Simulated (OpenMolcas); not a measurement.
# A workflow on OH− (hydroxide)

We compute a single-point energy (UHF/3-21G), then a single-point energy (CASSCF(2,2)/3-21G), then the energy (CASPT2(2,2)/3-21G), then the energy (SC-NEVPT2(2,2)/3-21G), then a single-point energy (MRCI(2,2)/3-21G) of OH− (hydroxide). 

The calculation is run with OpenMolcas 26.06.

### 1 The structure to begin with

The species is OH− (2 atoms), meant as a singlet with charge -1. SMILES: `[OH-]`. The O1–H2 distance was set to 2.409 Å, away from the relaxed value.

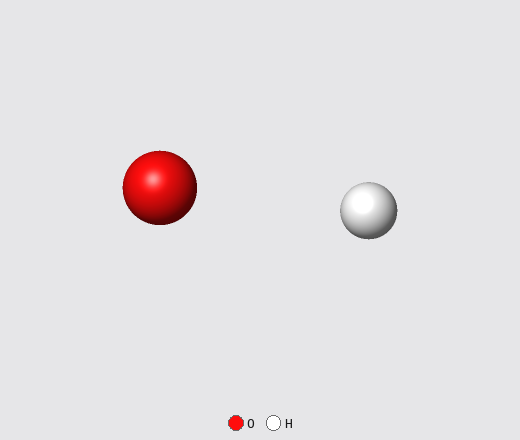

Viewed from a chosen angle; oxygen red, hydrogen white.

### 2 The energy at UHF/3-21G (run 1)

step1.input reads:

```
* HO Hartree-Fock
&gateway
baslib=$CurrDir
coord
2
angstrom
O        1.647223      -0.527207       0.850012
H       -0.411800       0.131800      -0.212500
basis=3-21G
group=NoSym
&seward
&scf
uhf
charge=-1
scramble=0.25
prorbitals=1 1
```

The basis set 3-21G is read from a file made from the Basis Set Exchange's data (not shown).

The run is started by

```sh
$ export MOLCAS_MEM=1860
$ pymolcas step1.input > step1.log
```

The log of the run:

```text
--- Start Module: gateway ---
[...]
--- Stop Module: gateway /rc=_RC_ALL_IS_WELL_ ---
--- Start Module: seward ---
[...]
      Basis functions           11
--- Stop Module: seward /rc=_RC_ALL_IS_WELL_ ---
--- Start Module: scf ---
[...]
       Convergence after  28 Iterations
[...]
::    Total SCF energy                                -74.7767654615
[...]
      Total spin, S                                     0.5776924474
[...]
      Total electronic charge=   10.000000
      Total            charge=   -1.000000
[...]
      Dipole Moment (debye):
      Origin of the operator (angstrom)=    1.5252   -0.4881    0.7870
                   X=  3.0702E-02               Y= -9.8265E-03               Z=  1.5843E-02           Total=  3.5919E-02
      Center of Charge (angstrom)
[...]
--- Stop Module: scf /rc=_RC_ALL_IS_WELL_ ---
[...]
```

It took 2.1 s on 1 thread of Arm Neoverse V1, shared host; peak memory 0.37 GiB.

### 3 A single-point energy at CASSCF(2,2)/3-21G (run 2)

step2.inp reads:

```
>>> EXPORT MOLCAS_PRINT=2
&gateway
baslib=$CurrDir
coord
2
angstrom
O        1.647223      -0.527207       0.850012
H       -0.411800       0.131800      -0.212500
basis=3-21G
group=NoSym
&seward
&rasscf
fileorb=$CurrDir/step1.UnaOrb
spin=1
nactel=2 0 0
inactive=4
ras2=2
orblisting=Nothing
```

The basis set 3-21G is read from a file made from the Basis Set Exchange's data (not shown).

The run is started by

```sh
$ export MOLCAS_MEM=1860
$ pymolcas step2.inp > step2.log
```

The log of the run:

```text
--- Start Module: gateway ---
[...]
--- Stop Module: gateway /rc=_RC_ALL_IS_WELL_ ---
--- Start Module: seward ---
[...]
      Basis functions           11
--- Stop Module: seward /rc=_RC_ALL_IS_WELL_ ---
--- Start Module: rasscf ---
[...]
      Number of active orbitals                  2
[...]
      Spin quantum number                      0.0
[...]
      Active orbitals                            2
[...]
      Number of CSFs                             3
[...]
      Number of root(s) required                 1
[...]
      Convergence after 10 iterations
[...]
      printout of CI-coefficients larger than  0.05 for root  1
      energy=     -74.788204
      conf/sym  11     Coeff  Weight
             1  20  -0.88503 0.78328
             3  02   0.46554 0.21672
      Natural orbitals and occupation numbers for root  1
      sym 1:   1.566551   0.433449
      ************************************************************************************************************************
      *                                                    Final results                                                     *
[...]
::    RASSCF root number  1 Total energy:    -74.78820398
[...]
      Total electronic charge=   10.000000
      Total            charge=   -1.000000
[...]
      Dipole Moment (debye):
      Origin of the operator (angstrom)=    1.5252   -0.4881    0.7870
                   X=  6.7870E-01               Y= -2.1722E-01               Z=  3.5023E-01           Total=  7.9403E-01
      Center of Charge (angstrom)
[...]
--- Stop Module: rasscf /rc=_RC_ALL_IS_WELL_ ---
[...]
```

Wall time 1.7 s (1 thread of Arm Neoverse V1, shared host); peak memory 0.37 GiB.

### 4 The energy at CASPT2(2,2)/3-21G (run 3)

step3.inp reads:

```
* HO CASPT2
&gateway
baslib
$CurrDir
coord
2
angstrom
O        1.647223      -0.527207       0.850012
H       -0.411800       0.131800      -0.212500
basis
3-21G
group
NoSym
&seward
&rasscf
fileorb
$CurrDir/step2.RasOrb
spin
1
nactel
2 0 0
inactive
4
ras2
2
orblisting
Nothing
&caspt2
imaginary
0.1
frozen
1
```

The basis set 3-21G is read from a file made from the Basis Set Exchange's data (not shown).

The run is started by

```sh
$ export MOLCAS_MEM=1860
$ pymolcas step3.inp > step3.log
```

The log of the run:

```text
--- Start Module: gateway ---
[...]
--- Stop Module: gateway /rc=_RC_ALL_IS_WELL_ ---
[...]
      Basis functions           11
[...]
--- Start Module: rasscf ---
[...]
      Number of active orbitals                  2
[...]
      Spin quantum number                      0.0
[...]
      Active orbitals                            2
[...]
      Number of CSFs                             3
[...]
      Number of root(s) required                 1
[...]
      Convergence after  4 iterations
[...]
      printout of CI-coefficients larger than  0.05 for root  1
      energy=     -74.788204
      conf/sym  11     Coeff  Weight
             1  20  -0.88503 0.78327
             3  02   0.46554 0.21673
      Natural orbitals and occupation numbers for root  1
      sym 1:   1.566539   0.433461
      ************************************************************************************************************************
      *                                                    Final results                                                     *
[...]
::    RASSCF root number  1 Total energy:    -74.78820399
[...]
      Total electronic charge=   10.000000
      Total            charge=   -1.000000
[...]
      Dipole Moment (debye):
      Origin of the operator (angstrom)=    1.5252   -0.4881    0.7870
                   X=  6.7864E-01               Y= -2.1720E-01               Z=  3.5019E-01           Total=  7.9395E-01
      Center of Charge (angstrom)
[...]
--- Stop Module: rasscf /rc=_RC_ALL_IS_WELL_ ---
--- Start Module: caspt2 ---
[...]
 ###    WARNING: User changed nr of frozen orbitals.                         ###
 ###############################################################################
[...]
      E2 (Variational):          -0.0804578815
      Total energy:             -74.8686618667
[...]
      Reference weight:           0.98126
[...]
::    CASPT2 Root  1     Total energy:    -74.86866187
[...]
--- Stop Module: caspt2 /rc=_RC_ALL_IS_WELL_ ---
[...]
```

Wall time 1.7 s (1 thread of Arm Neoverse V1, shared host); peak memory 0.37 GiB.

### 5 The energy at SC-NEVPT2(2,2)/3-21G (run 4)

step4.inp reads:

```
&GATEWAY
BasLib = $CurrDir
Coord
2
angstrom
O        1.647223      -0.527207       0.850012
H       -0.411800       0.131800      -0.212500
Basis = 3-21G
Group = NoSym
&SEWARD
&RASSCF
FileOrb = $CurrDir/step2.RasOrb
Spin = 1
Nactel = 2 0 0
Inactive = 4
Ras2 = 2
OrbListing = Nothing
&CASPT2
SC-NEVPT2
Frozen = 1
```

The basis set 3-21G is read from a file made from the Basis Set Exchange's data (not shown).

The run is started by

```sh
$ export MOLCAS_MEM=1860
$ pymolcas step4.inp > step4.log
```

The log of the run:

```text
--- Start Module: gateway ---
[...]
--- Stop Module: gateway /rc=_RC_ALL_IS_WELL_ ---
[...]
      Basis functions           11
[...]
--- Start Module: rasscf ---
[...]
      Number of active orbitals                  2
[...]
      Spin quantum number                      0.0
[...]
      Active orbitals                            2
[...]
      Number of CSFs                             3
[...]
      Number of root(s) required                 1
[...]
      Convergence after  4 iterations
[...]
      printout of CI-coefficients larger than  0.05 for root  1
      energy=     -74.788204
      conf/sym  11     Coeff  Weight
             1  20  -0.88503 0.78327
             3  02   0.46554 0.21673
      Natural orbitals and occupation numbers for root  1
      sym 1:   1.566539   0.433461
      ************************************************************************************************************************
      *                                                    Final results                                                     *
[...]
::    RASSCF root number  1 Total energy:    -74.78820399
[...]
      Total electronic charge=   10.000000
      Total            charge=   -1.000000
[...]
      Dipole Moment (debye):
      Origin of the operator (angstrom)=    1.5252   -0.4881    0.7870
                   X=  6.7864E-01               Y= -2.1720E-01               Z=  3.5019E-01           Total=  7.9395E-01
      Center of Charge (angstrom)
[...]
--- Stop Module: rasscf /rc=_RC_ALL_IS_WELL_ ---
--- Start Module: caspt2 ---
[...]
 ###    WARNING: User changed nr of frozen orbitals.                         ###
 ###############################################################################
[...]
      E2 (Variational):          -0.0787632689
[...]
      E2 (Variational):          -0.0787580213
      Total energy:             -74.8669620066
[...]
      Reference weight:           0.98301
[...]
::    SC-NEVPT2 Root  1     Total energy:    -74.86696201
[...]
--- Stop Module: caspt2 /rc=_RC_ALL_IS_WELL_ ---
[...]
```

It took 1.7 s on 1 thread of Arm Neoverse V1, shared host; peak memory 0.37 GiB.

### 6 A single-point energy at MRCI(2,2)/3-21G (run 5)

step5.inp reads:

```
&GATEWAY
 BasLib=$CurrDir
 Coord
 2
 angstrom
 O        1.647223      -0.527207       0.850012
 H       -0.411800       0.131800      -0.212500
 Basis=3-21G
 Group=NoSym

&SEWARD

&RASSCF
 FileOrb=$CurrDir/step2.RasOrb
 Spin=1
 Nactel=2 0 0
 Inactive=4
 Ras2=2
 OrbListing=Nothing

&MOTRA
 LumOrb
 Frozen=1

&GUGA
 Electrons=8
 Spin=1
 Inactive=3
 Active=2
 CIAll=1

&MRCI
 SDCI
```

The basis set 3-21G is read from a file made from the Basis Set Exchange's data (not shown).

The run is started by

```sh
$ export MOLCAS_MEM=1860
$ pymolcas step5.inp > step5.log
```

The log of the run:

```text
--- Start Module: gateway ---
[...]
--- Stop Module: gateway /rc=_RC_ALL_IS_WELL_ ---
[...]
      Basis functions           11
[...]
      Number of active orbitals                  2
[...]
      Spin quantum number                      0.0
[...]
      Active orbitals                            2
[...]
      Number of CSFs                             3
[...]
      Number of root(s) required                 1
[...]
      Convergence after  4 iterations
[...]
      printout of CI-coefficients larger than  0.05 for root  1
      energy=     -74.788204
      conf/sym  11     Coeff  Weight
             1  20  -0.88503 0.78327
             3  02   0.46554 0.21673
      Natural orbitals and occupation numbers for root  1
      sym 1:   1.566539   0.433461
      ************************************************************************************************************************
      *                                                    Final results                                                     *
[...]
::    RASSCF root number  1 Total energy:    -74.78820399
[...]
      Dipole Moment (debye):
      Origin of the operator (angstrom)=    1.5252   -0.4881    0.7870
                   X=  6.7864E-01               Y= -2.1720E-01               Z=  3.5019E-01           Total=  7.9395E-01
      Center of Charge (angstrom)
[...]
      *** WARNING: Default frozen orbitals is overwritten by user input.
      *** Default values:   1
[...]
--- Start Module: guga ---
[...]
--- Stop Module: guga /rc=_RC_ALL_IS_WELL_ ---
--- Start Module: mrci ---
[...]
       (But an ACPF correction will be computed)
       USE THE DEFAULT ACPF G-VALUE GFAC=  0.25000000000000000
[...]
                      CI ENERGY:   -74.87270083
[...]
                ACPF CORRECTION:    -0.00159411
[...]
      Total electronic charge=   10.000000
      Total            charge=   -1.000000
[...]
     ACPF CORRECTION:     -0.00159411
[...]
  CI State   1     Total energy:    -74.87270083     QDav:     -0.00213893     QACPF:     -0.00159411
[...]
--- Stop Module: mrci /rc=_RC_ALL_IS_WELL_ ---
[...]
```

Run time: 1.8 s. Hardware: 1 thread of Arm Neoverse V1, shared host; peak memory 0.37 GiB.

### 7 Results

```
                                                               quantity         value
                                         run 1, UHF/3-21G: total energy  -74.77677 Eh
                                          run 1, UHF/3-21G: HOMO energy       1.02 eV
                                          run 1, UHF/3-21G: LUMO energy       9.19 eV
run 1, UHF/3-21G: HOMO–LUMO gap (to an unbound level, set by the basis)       8.16 eV
                                                 run 1, UHF/3-21G: ⟨S²⟩         0.911
                                 run 2, CASSCF(2,2)/3-21G: total energy  -74.78820 Eh
                                 run 3, CASPT2(2,2)/3-21G: total energy  -74.86866 Eh
                              run 4, SC-NEVPT2(2,2)/3-21G: total energy  -74.86696 Eh
                                   run 5, MRCI(2,2)/3-21G: total energy  -74.87270 Eh
```

**Reading.** ⟨S²⟩ (run 1, UHF/3-21G) is 0.91 where a pure singlet has 0.00: the reference is spin-contaminated. The HOMO (run 1, UHF/3-21G) lies at positive energy, 1.02 eV: the electron is unbound at this level or held by a compact basis; values depend on the basis.
